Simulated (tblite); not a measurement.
# Geometry relaxation, with input and output: Si₃H₃OF₃

The run: geometry relaxation of Si₃H₃OF₃, multiplicity 3. Method and program: GFN2-xTB geometry optimisation, gas phase (tblite 0.8.0).

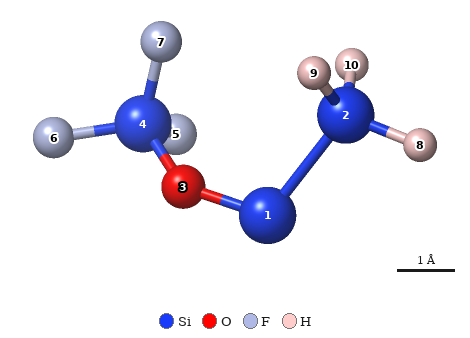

Figure 1. The input geometry (ball-and-stick view, seen at a tilt; atoms are numbered from 1 in the order of the input).

The input:
```
{"job": {"kind": "relax", "xc": "GFN2-xTB", "basis": "xTB"}, "charge": 0, "multiplicity": 3}
Si    -0.769891     1.558613    -0.155164
Si    -2.063862    -0.368768    -0.233278
O      0.711601     1.282377     0.528340
Si     1.970371     0.205328     0.478109
F      2.474848     0.097262    -1.031892
F      3.170382     0.737187     1.401037
F      1.451373    -1.204791     1.006494
H     -3.336038    -0.051874    -0.900373
H     -2.330530    -0.851230     1.125552
H     -1.292967    -1.407107    -1.018574
```

The first line tells a small driver script what to run in tblite; the rest is the geometry in Å.

Hardware: 1 CPU thread, shared host.

Launched with:
```bash
OMP_NUM_THREADS=1 python <driver script> task.json out
```

The program's output:
```
step      E/eV     max force
  0    -684.66774    3.122
  1    -684.84176    0.665
  2    -684.86799    0.568
  3    -684.88299    0.447
  4    -684.89338    0.288
  5    -684.90671    0.379
  6    -684.91401    0.393
  7    -684.92176    0.265
  8    -684.92695    0.189
  9    -684.93096    0.154
 10    -684.93371    0.212
 11    -684.93652    0.239
 12    -684.93988    0.249
 13    -684.94346    0.263
 14    -684.94668    0.251
 15    -684.94897    0.160
 16    -684.94987    0.063
 17    -684.95021    0.051
 18    -684.95044    0.047
 19    -684.95072    0.057
 20    -684.95121    0.085
 21    -684.95188    0.119
 22    -684.95257    0.103
 23    -684.95304    0.059
 24    -684.95342    0.062
 25    -684.95392    0.103
 26    -684.95473    0.134
 27    -684.95587    0.153
 28    -684.95694    0.114
 29    -684.95755    0.051
 30    -684.95783    0.048
 31    -684.95808    0.056
 32    -684.95848    0.073
 33    -684.95893    0.072
 34    -684.95927    0.049
 35    -684.95943    0.028
 36    -684.95952    0.029
 37    -684.95962    0.036
 38    -684.95980    0.041
 39    -684.96011    0.050
 40    -684.96055    0.050
 41    -684.96096    0.039
 42    -684.96125    0.041
 43    -684.96150    0.043
 44    -684.96184    0.051
 45    -684.96250    0.066
 46    -684.96362    0.084
 47    -684.96492    0.090
 48    -684.96624    0.085
 49    -684.96623    0.100
 50    -684.96702    0.055
 51    -684.96726    0.033
 52    -684.96736    0.028
 53    -684.96761    0.042
 54    -684.96786    0.058
 55    -684.96808    0.043
 56    -684.96819    0.024
 57    -684.96827    0.032
 58    -684.96837    0.041
 59    -684.96851    0.044
 60    -684.96863    0.031
 61    -684.96871    0.020
 62    -684.96877    0.017
 63    -684.96881    0.020
 64    -684.96885    0.022
 65    -684.96889    0.020
 66    -684.96892    0.015
 67    -684.96894    0.010
 68    -684.96895    0.012
 69    -684.96897    0.011
 70    -684.96898    0.009
 71    -684.96898    0.005
```

Trajectory as extended XYZ (Å, eV, eV/Å), 21 of the 25 frames kept, from step=0 to step=71:
```
10
Properties=species:S:1:pos:R:3:forces:R:3 step=0 energy=-684.66774
Si   -0.7699    1.5586   -0.1552   -0.8490   0.0420  -0.2620
Si   -2.0639   -0.3688   -0.2333    0.6090   0.1010  -0.3530
O     0.7116    1.2824    0.5283    2.4470  -1.9350   0.1160
Si    1.9704    0.2053    0.4781   -1.4260   1.9620   0.3000
F     2.4748    0.0973   -1.0319   -0.0540  -0.1860   0.6420
F     3.1704    0.7372    1.4010   -0.8160  -0.4730  -0.6550
F     1.4514   -1.2048    1.0065    0.3450   0.3960  -0.2390
H    -3.3360   -0.0519   -0.9004    0.2430   0.0120   0.0860
H    -2.3305   -0.8512    1.1256   -0.0470  -0.2130  -0.0360
H    -1.2930   -1.4071   -1.0186   -0.4520   0.2940   0.4000
10
Properties=species:S:1:pos:R:3:forces:R:3 step=3 energy=-684.88299
Si   -0.7857    1.5626   -0.1565    0.0040   0.1040   0.0690
Si   -2.0394   -0.3668   -0.2430    0.0760   0.1360   0.1170
O     0.7447    1.2436    0.5241   -0.4160   0.1120  -0.1190
Si    1.9462    0.2397    0.4822   -0.1770   0.0720  -0.0550
F     2.4729    0.0869   -1.0003    0.1410  -0.1790  -0.0550
F     3.1426    0.7200    1.3789    0.1290   0.0150   0.1040
F     1.4706   -1.1813    0.9927    0.1120  -0.1050  -0.0320
H    -3.3205   -0.0501   -0.8955    0.2360   0.0520   0.0570
H    -2.3318   -0.8612    1.1185    0.0080  -0.1200  -0.1540
H    -1.3141   -1.3963   -1.0008   -0.1140  -0.0870   0.0690
10
Properties=species:S:1:pos:R:3:forces:R:3 step=6 energy=-684.91401
Si   -0.7998    1.5835   -0.1505   -0.2850   0.2570  -0.0840
Si   -2.0159   -0.3493   -0.2323    0.0020   0.0040   0.0740
O     0.7068    1.2422    0.5081    0.1760  -0.0310   0.0440
Si    1.9271    0.2566    0.4779    0.0580  -0.0320  -0.0060
F     2.4884    0.0589   -0.9864    0.0580  -0.0460  -0.0820
F     3.1367    0.7124    1.3765   -0.0440   0.0950   0.0420
F     1.4957   -1.1793    0.9802   -0.0220  -0.1160   0.0310
H    -3.2830   -0.0394   -0.8870    0.0090   0.1530  -0.0500
H    -2.3316   -0.8840    1.0972    0.0000  -0.1230   0.0710
H    -1.3389   -1.4044   -0.9834    0.0480  -0.1610  -0.0410
10
Properties=species:S:1:pos:R:3:forces:R:3 step=12 energy=-684.93988
Si   -0.8372    1.6443   -0.1398   -0.0140  -0.2400   0.0640
Si   -1.9959   -0.3554   -0.2167   -0.0330   0.1240   0.0730
O     0.6942    1.2305    0.4757   -0.0410  -0.0010  -0.0800
Si    1.9194    0.2497    0.4670   -0.0480   0.0360  -0.0130
F     2.5108    0.0290   -0.9830    0.0390  -0.0120  -0.0680
F     3.1042    0.7399    1.3816   -0.0160   0.0740   0.0400
F     1.5103   -1.1924    0.9748   -0.0410  -0.0600   0.0330
H    -3.2433    0.0260   -0.8918    0.0970   0.0530   0.0470
H    -2.3277   -0.9365    1.1018    0.0330   0.0280  -0.0870
H    -1.3495   -1.4380   -0.9693    0.0250  -0.0030  -0.0110
10
Properties=species:S:1:pos:R:3:forces:R:3 step=15 energy=-684.94897
Si   -0.8453    1.6322   -0.1167   -0.1510  -0.0460  -0.0270
Si   -1.9916   -0.3570   -0.2071    0.0240  -0.0120   0.0060
O     0.6889    1.2185    0.4384    0.0780   0.0100   0.0340
Si    1.9134    0.2414    0.4581    0.0690  -0.0260  -0.0150
F     2.5225    0.0187   -0.9848    0.0390  -0.0290  -0.0200
F     3.0717    0.7712    1.3859   -0.0130   0.0210   0.0200
F     1.5075   -1.1989    0.9771   -0.0110   0.0080   0.0090
H    -3.2132    0.0775   -0.8894    0.0070  -0.0070   0.0370
H    -2.3198   -0.9592    1.0999   -0.0160   0.0230  -0.0420
H    -1.3488   -1.4474   -0.9612   -0.0260   0.0580  -0.0020
10
Properties=species:S:1:pos:R:3:forces:R:3 step=18 energy=-684.95044
Si   -0.8527    1.6262   -0.1153    0.0370   0.0100   0.0210
Si   -1.9911   -0.3585   -0.2062   -0.0160  -0.0170  -0.0050
O     0.6925    1.2188    0.4369   -0.0100   0.0050  -0.0190
Si    1.9169    0.2397    0.4561   -0.0010   0.0190  -0.0110
F     2.5267    0.0158   -0.9869    0.0340  -0.0310   0.0090
F     3.0690    0.7756    1.3883   -0.0030   0.0040   0.0100
F     1.5059   -1.1988    0.9783    0.0070   0.0200  -0.0040
H    -3.2113    0.0804   -0.8860   -0.0200  -0.0080   0.0220
H    -2.3208   -0.9586    1.0971   -0.0280  -0.0090   0.0110
H    -1.3498   -1.4435   -0.9619    0.0000   0.0050  -0.0330
10
Properties=species:S:1:pos:R:3:forces:R:3 step=21 energy=-684.95188
Si   -0.8560    1.6238   -0.1074    0.0320  -0.0270   0.0190
Si   -1.9933   -0.3662   -0.2060   -0.0230   0.1050   0.0490
O     0.6964    1.2196    0.4279   -0.0010  -0.0020  -0.0510
Si    1.9225    0.2421    0.4497   -0.0210   0.0290   0.0160
F     2.5433    0.0014   -0.9861    0.0180  -0.0040   0.0290
F     3.0621    0.7840    1.3941    0.0130   0.0020  -0.0090
F     1.5067   -1.1924    0.9783    0.0050  -0.0070  -0.0010
H    -3.2135    0.0851   -0.8750   -0.0400  -0.0090   0.0000
H    -2.3305   -0.9630    1.0966   -0.0090  -0.0280   0.0030
H    -1.3524   -1.4374   -0.9719    0.0260  -0.0590  -0.0560
10
Properties=species:S:1:pos:R:3:forces:R:3 step=24 energy=-684.95342
Si   -0.8574    1.6189   -0.0956   -0.0240   0.0120  -0.0090
Si   -1.9969   -0.3666   -0.2019   -0.0020  -0.0020  -0.0130
O     0.7010    1.2205    0.4100    0.0330   0.0130  -0.0430
Si    1.9278    0.2459    0.4442    0.0150  -0.0280   0.0300
F     2.5650   -0.0156   -0.9806    0.0090   0.0260   0.0260
F     3.0546    0.7950    1.3994    0.0290   0.0100  -0.0100
F     1.5084   -1.1854    0.9781   -0.0050  -0.0230   0.0110
H    -3.2200    0.0911   -0.8623   -0.0320  -0.0100  -0.0040
H    -2.3424   -0.9726    1.0958    0.0150  -0.0320  -0.0220
H    -1.3548   -1.4341   -0.9869   -0.0380   0.0350   0.0330
10
Properties=species:S:1:pos:R:3:forces:R:3 step=30 energy=-684.95783
Si   -0.8635    1.6107   -0.0672    0.0080  -0.0080  -0.0150
Si   -2.0199   -0.3649   -0.1968   -0.0190   0.0300   0.0190
O     0.7299    1.2273    0.3333   -0.0200  -0.0320   0.0090
Si    1.9476    0.2462    0.4457    0.0080   0.0090  -0.0220
F     2.6318   -0.0452   -0.9499    0.0210   0.0120  -0.0140
F     3.0531    0.8274    1.4084   -0.0090  -0.0250   0.0080
F     1.5097   -1.1776    0.9875    0.0000   0.0330   0.0340
H    -3.2573    0.0977   -0.8276   -0.0120   0.0120  -0.0040
H    -2.3632   -1.0182    1.0786    0.0270  -0.0160   0.0010
H    -1.3829   -1.4064   -1.0119   -0.0040  -0.0150  -0.0160
10
Properties=species:S:1:pos:R:3:forces:R:3 step=33 energy=-684.95893
Si   -0.8642    1.6082   -0.0605   -0.0440  -0.0230  -0.0300
Si   -2.0306   -0.3640   -0.1932    0.0620   0.0370   0.0020
O     0.7323    1.2198    0.3098    0.0100  -0.0120   0.0030
Si    1.9547    0.2475    0.4390    0.0080  -0.0120   0.0090
F     2.6585   -0.0529   -0.9448    0.0040   0.0160  -0.0010
F     3.0465    0.8337    1.4140    0.0050  -0.0070   0.0030
F     1.5106   -1.1669    0.9989    0.0050   0.0030   0.0160
H    -3.2656    0.1081   -0.8167   -0.0470   0.0170  -0.0080
H    -2.3617   -1.0376    1.0728    0.0050  -0.0120   0.0310
H    -1.3951   -1.3988   -1.0190   -0.0080  -0.0060  -0.0250
10
Properties=species:S:1:pos:R:3:forces:R:3 step=36 energy=-684.95952
Si   -0.8642    1.6061   -0.0649    0.0030   0.0040  -0.0200
Si   -2.0342   -0.3601   -0.1931   -0.0060  -0.0220  -0.0090
O     0.7338    1.2165    0.3049   -0.0100  -0.0010  -0.0040
Si    1.9588    0.2475    0.4390   -0.0060  -0.0010   0.0110
F     2.6673   -0.0495   -0.9431   -0.0050   0.0050   0.0070
F     3.0506    0.8304    1.4159    0.0020   0.0060   0.0030
F     1.5108   -1.1621    1.0072    0.0110  -0.0140   0.0030
H    -3.2774    0.1060   -0.8136    0.0140   0.0070   0.0250
H    -2.3583   -1.0435    1.0721    0.0080   0.0120   0.0040
H    -1.4018   -1.3943   -1.0241   -0.0120   0.0050  -0.0210
10
Properties=species:S:1:pos:R:3:forces:R:3 step=39 energy=-684.96011
Si   -0.8653    1.6058   -0.0796    0.0440  -0.0040  -0.0030
Si   -2.0331   -0.3624   -0.1959   -0.0430   0.0080   0.0240
O     0.7299    1.2129    0.3098   -0.0040  -0.0150  -0.0040
Si    1.9583    0.2468    0.4429   -0.0140   0.0170   0.0000
F     2.6650   -0.0417   -0.9430   -0.0160  -0.0040   0.0310
F     3.0552    0.8256    1.4173   -0.0220   0.0080  -0.0080
F     1.5148   -1.1638    1.0135    0.0150   0.0000  -0.0130
H    -3.2807    0.1055   -0.8075    0.0200   0.0020   0.0250
H    -2.3511   -1.0390    1.0761    0.0210   0.0120  -0.0260
H    -1.4077   -1.3928   -1.0333    0.0000  -0.0250  -0.0260
10
Properties=species:S:1:pos:R:3:forces:R:3 step=42 energy=-684.96125
Si   -0.8672    1.5984   -0.0931    0.0220  -0.0040  -0.0030
Si   -2.0421   -0.3676   -0.1945    0.0150   0.0270  -0.0070
O     0.7290    1.1984    0.2751    0.0180  -0.0070   0.0260
Si    1.9633    0.2469    0.4457    0.0090   0.0000  -0.0020
F     2.6955   -0.0453   -0.9252   -0.0120  -0.0200   0.0030
F     3.0472    0.8390    1.4264   -0.0260   0.0310   0.0090
F     1.5279   -1.1599    1.0315    0.0010  -0.0010  -0.0210
H    -3.2927    0.1268   -0.7721   -0.0310  -0.0030   0.0050
H    -2.3392   -1.0570    1.0739    0.0240  -0.0060  -0.0200
H    -1.4364   -1.3828   -1.0675   -0.0210  -0.0170   0.0100
10
Properties=species:S:1:pos:R:3:forces:R:3 step=48 energy=-684.96624
Si   -0.8441    1.5705   -0.1612   -0.0330   0.0270  -0.0030
Si   -2.0717   -0.3603   -0.2125   -0.0540  -0.0210  -0.0140
O     0.7440    1.1398    0.1806   -0.0460   0.0660   0.0150
Si    1.9968    0.2456    0.4633    0.0150  -0.0620   0.0180
F     2.8011   -0.0827   -0.8548    0.0600  -0.0100  -0.0600
F     2.9921    0.9305    1.4759    0.0230   0.0190   0.0220
F     1.5830   -1.1544    1.0770   -0.0090  -0.0210   0.0230
H    -3.3720    0.1892   -0.6148    0.0540  -0.0270  -0.0030
H    -2.2530   -1.1268    1.0328    0.0210   0.0190   0.0120
H    -1.5909   -1.3545   -1.1859   -0.0310   0.0100  -0.0110
10
Properties=species:S:1:pos:R:3:forces:R:3 step=51 energy=-684.96726
Si   -0.8418    1.5700   -0.1877   -0.0090  -0.0030   0.0150
Si   -2.0739   -0.3608   -0.2191   -0.0020   0.0000   0.0060
O     0.7380    1.1318    0.1909   -0.0050   0.0300   0.0100
Si    1.9982    0.2435    0.4686   -0.0140  -0.0140   0.0060
F     2.8026   -0.0765   -0.8534    0.0310  -0.0060  -0.0090
F     2.9915    0.9321    1.4824   -0.0010   0.0040  -0.0100
F     1.5923   -1.1574    1.0864    0.0000  -0.0080   0.0040
H    -3.3775    0.1896   -0.5969    0.0050  -0.0050  -0.0230
H    -2.2307   -1.1219    1.0316    0.0200   0.0080   0.0150
H    -1.6134   -1.3535   -1.2026   -0.0250  -0.0040  -0.0140
10
Properties=species:S:1:pos:R:3:forces:R:3 step=54 energy=-684.96786
Si   -0.8399    1.5678   -0.1978   -0.0070  -0.0050   0.0170
Si   -2.0772   -0.3597   -0.2217    0.0020  -0.0190  -0.0100
O     0.7381    1.1294    0.1885    0.0330  -0.0210   0.0050
Si    1.9989    0.2414    0.4708    0.0250   0.0210  -0.0190
F     2.8167   -0.0797   -0.8453   -0.0250   0.0100   0.0510
F     2.9850    0.9417    1.4856   -0.0220  -0.0200  -0.0300
F     1.6000   -1.1600    1.0926   -0.0050   0.0160  -0.0100
H    -3.3845    0.1933   -0.5828    0.0060  -0.0030  -0.0140
H    -2.2111   -1.1254    1.0290    0.0150   0.0140   0.0070
H    -1.6407   -1.3519   -1.2187   -0.0220   0.0070   0.0010
10
Properties=species:S:1:pos:R:3:forces:R:3 step=57 energy=-684.96827
Si   -0.8391    1.5651   -0.1954   -0.0080   0.0040   0.0130
Si   -2.0781   -0.3609   -0.2230   -0.0030  -0.0020  -0.0080
O     0.7401    1.1316    0.1910   -0.0080  -0.0130  -0.0140
Si    1.9986    0.2406    0.4704    0.0040   0.0080   0.0120
F     2.8210   -0.0805   -0.8405   -0.0020  -0.0050  -0.0110
F     2.9819    0.9440    1.4832    0.0240   0.0040   0.0210
F     1.6004   -1.1606    1.0925   -0.0120   0.0080  -0.0090
H    -3.3854    0.1921   -0.5848    0.0080  -0.0020   0.0000
H    -2.2010   -1.1222    1.0312    0.0070   0.0100   0.0020
H    -1.6531   -1.3521   -1.2243   -0.0090  -0.0120  -0.0050
10
Properties=species:S:1:pos:R:3:forces:R:3 step=60 energy=-684.96863
Si   -0.8403    1.5587   -0.1941    0.0090   0.0050   0.0100
Si   -2.0847   -0.3637   -0.2269    0.0040   0.0090   0.0090
O     0.7438    1.1211    0.1691   -0.0120   0.0050  -0.0110
Si    2.0059    0.2434    0.4725   -0.0170   0.0020   0.0110
F     2.8424   -0.0882   -0.8260    0.0120   0.0030  -0.0280
F     2.9762    0.9572    1.4907    0.0160   0.0050   0.0150
F     1.6044   -1.1550    1.0981   -0.0100  -0.0110   0.0110
H    -3.3931    0.2012   -0.5653    0.0020  -0.0070   0.0060
H    -2.1835   -1.1301    1.0269    0.0000   0.0110  -0.0170
H    -1.6858   -1.3477   -1.2448   -0.0050  -0.0230  -0.0060
10
Properties=species:S:1:pos:R:3:forces:R:3 step=66 energy=-684.96892
Si   -0.8405    1.5625   -0.1872   -0.0020  -0.0020   0.0010
Si   -2.0801   -0.3630   -0.2307   -0.0080   0.0000  -0.0120
O     0.7430    1.1232    0.1747    0.0030   0.0070  -0.0030
Si    2.0046    0.2432    0.4740   -0.0040   0.0020  -0.0020
F     2.8356   -0.0828   -0.8305    0.0000   0.0000   0.0020
F     2.9812    0.9521    1.4906   -0.0030  -0.0080   0.0000
F     1.5984   -1.1555    1.0970    0.0050   0.0020   0.0020
H    -3.3902    0.1958   -0.5733    0.0060   0.0010   0.0080
H    -2.1771   -1.1195    1.0279    0.0010   0.0000  -0.0010
H    -1.6896   -1.3590   -1.2423    0.0020  -0.0020   0.0040
10
Properties=species:S:1:pos:R:3:forces:R:3 step=69 energy=-684.96897
Si   -0.8408    1.5608   -0.1866    0.0000  -0.0010  -0.0020
Si   -2.0815   -0.3638   -0.2332    0.0000  -0.0030   0.0100
O     0.7445    1.1222    0.1678    0.0040   0.0030  -0.0010
Si    2.0057    0.2437    0.4738   -0.0050   0.0030  -0.0010
F     2.8413   -0.0846   -0.8271   -0.0010   0.0000   0.0000
F     2.9783    0.9544    1.4928    0.0000  -0.0030   0.0010
F     1.6002   -1.1539    1.0997    0.0000   0.0000   0.0010
H    -3.3920    0.1991   -0.5655   -0.0010   0.0010   0.0000
H    -2.1741   -1.1216    1.0258    0.0030   0.0020  -0.0100
H    -1.6965   -1.3592   -1.2473   -0.0010  -0.0020   0.0020
10
Properties=species:S:1:pos:R:3:forces:R:3 step=71 energy=-684.96898
Si   -0.8402    1.5600   -0.1888    0.0000   0.0000  -0.0020
Si   -2.0825   -0.3636   -0.2342    0.0030  -0.0010   0.0040
O     0.7450    1.1211    0.1655    0.0020   0.0020   0.0000
Si    2.0061    0.2436    0.4745    0.0010   0.0010  -0.0010
F     2.8436   -0.0845   -0.8253   -0.0020   0.0000   0.0010
F     2.9771    0.9555    1.4941   -0.0010  -0.0020   0.0010
F     1.6017   -1.1537    1.1016   -0.0020   0.0020  -0.0010
H    -3.3938    0.2004   -0.5610   -0.0010   0.0010  -0.0010
H    -2.1702   -1.1227    1.0237    0.0010  -0.0010  -0.0010
H    -1.7017   -1.3590   -1.2498   -0.0010   0.0000   0.0000
```

Key numbers:

- outcome: converged
- total energy: −684.9690 eV
- wall time: 2.5 s
- peak memory: 0.17 GiB

Hardware: one thread of Arm Neoverse V1. The machine was shared with other jobs.
